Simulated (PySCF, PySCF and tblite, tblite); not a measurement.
# C7H6O2: conformers and averaged spectra

Aim: find the conformers of C7H6O2 (`C#CC1=C(C(=O)OC)C1`), weigh them, and average their properties.

Computed with tblite 0.8.0 (tight binding) and PySCF 2.14.0 (DFT, with response routines of our own); each step states its level. Atoms count from 0 throughout.

## Step 1: The molecule as given

15 atoms, charge 0, multiplicity 1; geometry from: MMFF94s geometry.

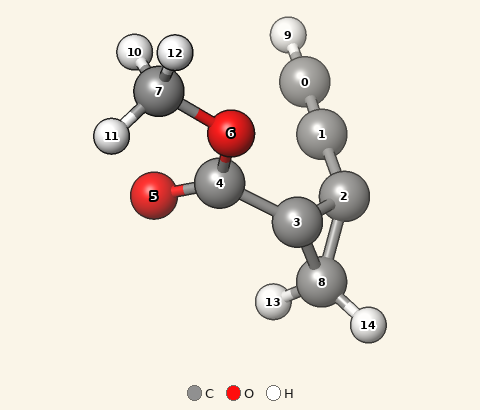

The starting geometry (carbon grey, oxygen red, hydrogen white), atoms numbered.

## Step 2: GFN2-xTB relaxation, conformer 1

Job settings and geometry (Å):

```
{"job": {"xc": "GFN2-xTB", "basis": "xTB", "kind": "relax"}, "charge": 0, "multiplicity": 1}
C      2.709600     1.208400    -0.256700
C      2.133500     0.253100     0.179000
C      1.490600    -0.884700     0.714800
C      0.188800    -1.173700     0.561000
C     -0.740100    -0.268300    -0.091400
O     -0.848300    -0.143000    -1.310800
O     -1.465100     0.372400     0.849000
C     -2.411900     1.296300     0.328600
C      1.174800    -2.124300     0.067100
H      3.192600     2.064100    -0.650900
H     -1.918600     2.073300    -0.253500
H     -3.159900     0.766200    -0.290800
H     -2.943600     1.761600     1.174300
H      1.285300    -2.178700    -1.009700
H      1.308100    -3.014800     0.641300
```

Launch:

```console
> OMP_NUM_THREADS=1 python ens_run.py task.json out
```

This one command runs the whole study; its stages follow in the order run.

What it wrote:

```text
step      E/eV     max force
  0    -706.88379    3.651
  1    -707.00014    4.158
  2    -707.14005    3.043
  3    -707.20917    2.359
  4    -707.30079    0.773
  5    -707.37856    0.576
  6    -707.42435    0.733
  7    -707.45129    0.598
  8    -707.48127    0.505
  9    -707.51345    0.786
 10    -707.54495    0.831
 11    -707.57492    0.489
 12    -707.59848    0.388
 13    -707.61914    0.586
 14    -707.64889    0.620
 15    -707.68004    0.505
 16    -707.71330    0.474
 17    -707.74465    0.489
 18    -707.77702    0.509
 19    -707.81091    0.571
 20    -707.84014    1.074
 21    -707.86343    0.753
 22    -707.89619    0.525
 23    -707.93126    0.443
 24    -707.96058    0.563
 25    -707.97867    0.443
 26    -707.99416    0.511
 27    -708.00775    0.555
 28    -708.02475    0.507
 29    -708.03929    0.302
 30    -708.04720    0.430
 31    -708.05720    0.417
 32    -708.06518    0.252
 33    -708.08010    0.383
 34    -708.08449    0.246
 35    -708.09306    0.236
 36    -708.09888    0.183
 37    -708.10396    0.221
 38    -708.10832    0.257
 39    -708.11263    0.220
 40    -708.11756    0.187
 41    -708.12135    0.180
 42    -708.12426    0.142
 43    -708.12791    0.153
 44    -708.13161    0.180
 45    -708.13562    0.182
 46    -708.13953    0.170
 47    -708.14340    0.240
 48    -708.14589    0.343
 49    -708.15097    0.207
 50    -708.15477    0.142
 51    -708.15825    0.152
 52    -708.16116    0.186
 53    -708.16397    0.140
 54    -708.16516    0.143
 55    -708.16568    0.099
 56    -708.16618    0.089
 57    -708.16722    0.166
 58    -708.16803    0.190
 59    -708.16925    0.161
 60    -708.17067    0.114
 61    -708.17296    0.095
 62    -708.17607    0.098
 63    -708.17879    0.130
 64    -708.17998    0.154
 65    -708.17987    0.339
 66    -708.18218    0.156
 67    -708.18353    0.072
 68    -708.18554    0.159
 69    -708.18703    0.074
 70    -708.18793    0.085
 71    -708.18880    0.071
 72    -708.18944    0.051
 73    -708.18984    0.073
 74    -708.19017    0.056
 75    -708.19062    0.062
 76    -708.19127    0.058
 77    -708.19234    0.058
 78    -708.19306    0.069
 79    -708.19374    0.071
 80    -708.19418    0.051
 81    -708.19456    0.058
 82    -708.19486    0.056
 83    -708.19509    0.067
 84    -708.19526    0.039
 85    -708.19526    0.039
 86    -708.19533    0.030
 87    -708.19550    0.039
 88    -708.19554    0.053
 89    -708.19561    0.056
 90    -708.19579    0.051
 91    -708.19601    0.040
 92    -708.19609    0.037
 93    -708.19620    0.033
 94    -708.19634    0.037
 95    -708.19646    0.028
 96    -708.19654    0.023
 97    -708.19662    0.026
 98    -708.19674    0.035
 99    -708.19690    0.047
100    -708.19705    0.039
101    -708.19718    0.027
102    -708.19730    0.033
103    -708.19746    0.039
104    -708.19765    0.045
105    -708.19787    0.037
106    -708.19807    0.032
107    -708.19827    0.033
108    -708.19850    0.036
109    -708.19873    0.038
110    -708.19890    0.032
111    -708.19902    0.027
112    -708.19911    0.027
113    -708.19922    0.030
114    -708.19933    0.025
115    -708.19942    0.021
116    -708.19949    0.020
117    -708.19957    0.024
118    -708.19969    0.030
119    -708.19981    0.029
120    -708.19991    0.024
121    -708.19999    0.023
122    -708.20007    0.025
123    -708.20014    0.024
124    -708.20019    0.018
125    -708.20022    0.012
126    -708.20023    0.011
127    -708.20025    0.013
128    -708.20026    0.012
129    -708.20028    0.009
130    -708.20029    0.009
131    -708.20030    0.009
132    -708.20031    0.010
133    -708.20032    0.007
134    -708.20033    0.008
135    -708.20034    0.008
136    -708.20034    0.008
137    -708.20035    0.007
138    -708.20035    0.007
139    -708.20036    0.008
140    -708.20037    0.011
141    -708.20039    0.013
142    -708.20041    0.014
143    -708.20045    0.016
144    -708.20050    0.020
145    -708.20057    0.021
146    -708.20067    0.028
147    -708.20079    0.033
148    -708.20088    0.025
149    -708.20093    0.017
150    -708.20095    0.021
151    -708.20097    0.032
152    -708.20099    0.022
153    -708.20100    0.037
154    -708.20101    0.007
155    -708.20101    0.008
156    -708.20102    0.009
157    -708.20102    0.009
158    -708.20103    0.009
159    -708.20103    0.007
160    -708.20105    0.012
161    -708.20106    0.019
162    -708.20108    0.019
163    -708.20110    0.014
164    -708.20111    0.010
165    -708.20113    0.014
166    -708.20116    0.014
167    -708.20120    0.019
168    -708.20122    0.014
169    -708.20123    0.008
170    -708.20124    0.009
171    -708.20125    0.012
172    -708.20127    0.014
173    -708.20130    0.011
174    -708.20131    0.011
175    -708.20133    0.013
176    -708.20136    0.012
177    -708.20138    0.017
178    -708.20142    0.014
179    -708.20146    0.019
180    -708.20151    0.023
181    -708.20158    0.022
182    -708.20168    0.028
183    -708.20174    0.023
184    -708.20178    0.019
185    -708.20181    0.016
186    -708.20184    0.011
187    -708.20191    0.014
188    -708.20193    0.013
189    -708.20196    0.012
190    -708.20199    0.012
191    -708.20203    0.014
192    -708.20207    0.018
193    -708.20210    0.017
194    -708.20213    0.016
195    -708.20218    0.017
196    -708.20231    0.025
197    -708.20241    0.031
198    -708.20259    0.033
199    -708.20277    0.034
200    -708.20221    0.140
201    -708.20297    0.028
202    -708.20308    0.025
203    -708.20318    0.096
204    -708.20347    0.021
205    -708.20355    0.020
206    -708.20369    0.038
207    -708.20375    0.031
208    -708.20384    0.016
209    -708.20386    0.013
210    -708.20390    0.017
211    -708.20391    0.016
212    -708.20394    0.016
213    -708.20396    0.016
214    -708.20398    0.013
215    -708.20401    0.016
216    -708.20403    0.038
217    -708.20406    0.018
218    -708.20410    0.038
219    -708.20414    0.029
220    -708.20417    0.017
221    -708.20420    0.026
222    -708.20422    0.027
223    -708.20424    0.018
224    -708.20426    0.013
225    -708.20428    0.024
226    -708.20431    0.025
227    -708.20435    0.014
228    -708.20437    0.013
229    -708.20438    0.013
230    -708.20439    0.011
231    -708.20440    0.007
232    -708.20440    0.004
233    -708.20440    0.006
234    -708.20441    0.005
235    -708.20441    0.003
```

Gain 1.321 eV; displacement 0.86 Å root mean square.

## Step 3: Shieldings, conformer 1: CAM-B3LYP/pcSseg-1

Job settings and geometry (Å):

```
{"job": {"xc": "CAM-B3LYP", "basis": "pcSseg-1", "kind": "nmr", "pop": true}, "charge": 0, "multiplicity": 1}
C      3.460764     1.177655     0.053570
C      2.537080     0.402880     0.029477
C      1.521425    -0.515948    -0.001344
C      0.242374    -0.845994    -0.000796
C     -1.148228    -0.463174     0.037173
O     -2.082027    -1.228243     0.016646
O     -1.277160     0.876856     0.100144
C     -2.608891     1.362998     0.142633
C      1.206508    -1.989028    -0.068033
H      4.246008     1.872714     0.076210
H     -2.534323     2.446201     0.190451
H     -3.155944     1.054322    -0.751152
H     -3.128468     0.974566     1.021569
H      1.346565    -2.514986    -1.004871
H      1.369903    -2.602831     0.809774
```

What it wrote:

```text
coarse grid: 13496 points
cycle   1  E = -420.1332622575  dE =  1.999e+00  |g| = 9.613e-01  |ddm| = 3.883e+00
cycle   2  E = -419.9343491670  dE =  1.989e-01  |g| = 1.464e+00  |ddm| = 2.119e+00
cycle   3  E = -420.3047614005  dE = -3.704e-01  |g| = 2.019e-01  |ddm| = 1.422e+00
cycle   4  E = -420.3109555867  dE = -6.194e-03  |g| = 9.218e-02  |ddm| = 1.951e-01
cycle   5  E = -420.3123904724  dE = -1.435e-03  |g| = 1.489e-02  |ddm| = 6.873e-02
cycle   6  E = -420.3124359961  dE = -4.552e-05  |g| = 6.716e-03  |ddm| = 2.214e-02
cycle   7  E = -420.3124456835  dE = -9.687e-06  |g| = 2.636e-03  |ddm| = 1.087e-02
final grid: 133104 points
cycle   8  E = -420.4091656350  dE = -3.007e-05  |g| = 5.560e-03  |ddm| = 3.030e-02
cycle   9  E = -420.4091586191  dE =  7.016e-06  |g| = 8.015e-03  |ddm| = 1.105e-02
cycle  10  E = -420.4091721866  dE = -1.357e-05  |g| = 9.228e-04  |ddm| = 6.920e-03
cycle  11  E = -420.4091723728  dE = -1.862e-07  |g| = 2.268e-04  |ddm| = 7.928e-04
cycle  12  E = -420.4091723829  dE = -1.010e-08  |g| = 1.252e-04  |ddm| = 2.776e-04
cycle  13  E = -420.4091723867  dE = -3.823e-09  |g| = 3.090e-05  |ddm| = 1.266e-04
cycle  14  E = -420.4091723871  dE = -3.535e-10  |g| = 1.369e-05  |ddm| = 5.217e-05
converged SCF energy = -420.4091723871

GIAO shielding tensors (ppm)
atom      isotropic    diamagn.    paramagn.     s11        s22        s33       span
  0 C       69.801     262.230    -192.429     22.271     29.990    157.143    134.872
  1 C      109.110     247.582    -138.472      2.665     11.254    313.412    310.747
  2 C       57.074     254.177    -197.102    -77.495     70.318    178.400    255.895
  3 C       58.900     247.943    -189.043    -75.800     96.568    155.932    231.732
  4 C       15.553     252.812    -237.258    -94.168     67.768     73.061    167.229
  5 O     -111.831     405.785    -517.616   -381.013   -267.223    312.741    693.754
  6 O      142.258     404.252    -261.995    -37.411    226.056    238.128    275.539
  7 C      130.327     240.637    -110.309     99.910    115.269    175.803     75.893
  8 C      169.384     252.053     -82.670    130.077    154.517    223.557     93.479
  9 H       27.545      33.893      -6.348     24.601     24.891     33.142      8.541
 10 H       27.820      28.114      -0.294     23.944     26.583     32.934      8.990
 11 H       27.692      27.779      -0.087     24.066     25.420     33.591      9.525
 12 H       27.695      27.684       0.011     24.070     25.421     33.594      9.524
 13 H       30.145      29.919       0.226     25.724     26.843     37.867     12.142
 14 H       30.143      29.867       0.277     25.729     26.836     37.866     12.137
```

Wall time 31 s (1 thread of Arm Neoverse V1, shared host); peak memory 0.92 GiB.

This run: HOMO -8.50 eV, LUMO -1.26 eV; dipole 2.44 D.

## Step 4: Couplings, conformer 1: B3LYP/6-31G*+pcJ-1

Changed since step 3:

```diff
@@ -1,2 +1,2 @@
-{"job": {"xc": "CAM-B3LYP", "basis": "pcSseg-1", "kind": "nmr", "pop": true}, "charge": 0, "multiplicity": 1}
+{"job": {"xc": "B3LYP", "basis": {"default": "6-31G*", "H": "pcJ-1"}, "nuclei": ["H", "F", "P", "Si", "B"], "kind": "j"}, "charge": 0, "multiplicity": 1}
 C      3.460764     1.177655     0.053570
```

What it wrote:

```text
coarse grid: 13496 points
cycle   1  E = -420.5382347184  dE =  1.751e+00  |g| = 9.607e-01  |ddm| = 5.113e+00
cycle   2  E = -420.0556067386  dE =  4.826e-01  |g| = 1.825e+00  |ddm| = 2.316e+00
cycle   3  E = -420.6918686407  dE = -6.363e-01  |g| = 3.815e-01  |ddm| = 1.805e+00
cycle   4  E = -420.7199877487  dE = -2.812e-02  |g| = 1.215e-01  |ddm| = 4.185e-01
cycle   5  E = -420.7224612017  dE = -2.473e-03  |g| = 3.760e-02  |ddm| = 1.130e-01
cycle   6  E = -420.7227002585  dE = -2.391e-04  |g| = 1.996e-02  |ddm| = 5.418e-02
cycle   7  E = -420.7227976592  dE = -9.740e-05  |g| = 4.190e-03  |ddm| = 2.271e-02
cycle   8  E = -420.7228014665  dE = -3.807e-06  |g| = 1.356e-03  |ddm| = 4.490e-03
final grid: 133104 points
cycle   9  E = -420.6492114222  dE = -2.826e-05  |g| = 6.713e-03  |ddm| = 3.825e-02
cycle  10  E = -420.6491916529  dE =  1.977e-05  |g| = 1.107e-02  |ddm| = 1.709e-02
cycle  11  E = -420.6492210229  dE = -2.937e-05  |g| = 3.057e-03  |ddm| = 1.272e-02
cycle  12  E = -420.6492232705  dE = -2.248e-06  |g| = 4.676e-04  |ddm| = 2.781e-03
cycle  13  E = -420.6492233136  dE = -4.311e-08  |g| = 1.758e-04  |ddm| = 6.192e-04
cycle  14  E = -420.6492233190  dE = -5.318e-09  |g| = 9.246e-05  |ddm| = 2.543e-04
cycle  15  E = -420.6492233210  dE = -2.019e-09  |g| = 1.872e-05  |ddm| = 1.189e-04
cycle  16  E = -420.6492233211  dE = -7.685e-11  |g| = 4.899e-06  |ddm| = 2.102e-05
converged SCF energy = -420.6492233211

Indirect spin-spin couplings (Hz)
  i      j    bonds     total        FC       PSO       DSO        SD
  9 H   11 H    8     -0.397    -0.199     0.357    -0.554         -
  9 H   12 H    8     -0.397    -0.199     0.356    -0.553         -
  9 H   13 H    5     -0.504    -0.129     0.582    -0.957         -
  9 H   14 H    5     -0.506    -0.130     0.582    -0.958         -
 10 H   11 H    2    -10.970   -10.331     2.047    -2.685         -
 10 H   12 H    2    -10.988   -10.351     2.047    -2.684         -
 10 H   13 H    6     -0.314    -0.025     0.618    -0.908         -
 10 H   14 H    6     -0.315    -0.025     0.619    -0.909         -
 11 H   12 H    2    -13.320   -12.862     1.852    -2.310         -
 13 H   14 H    2      4.330     4.901     2.411    -2.982         -
```

It took 22 s on 1 thread of Arm Neoverse V1, shared host; peak memory 0.9 GiB.

In short: HOMO -6.79 eV, LUMO -2.16 eV; dipole 2.48 D.

[end of part 1 of 2]
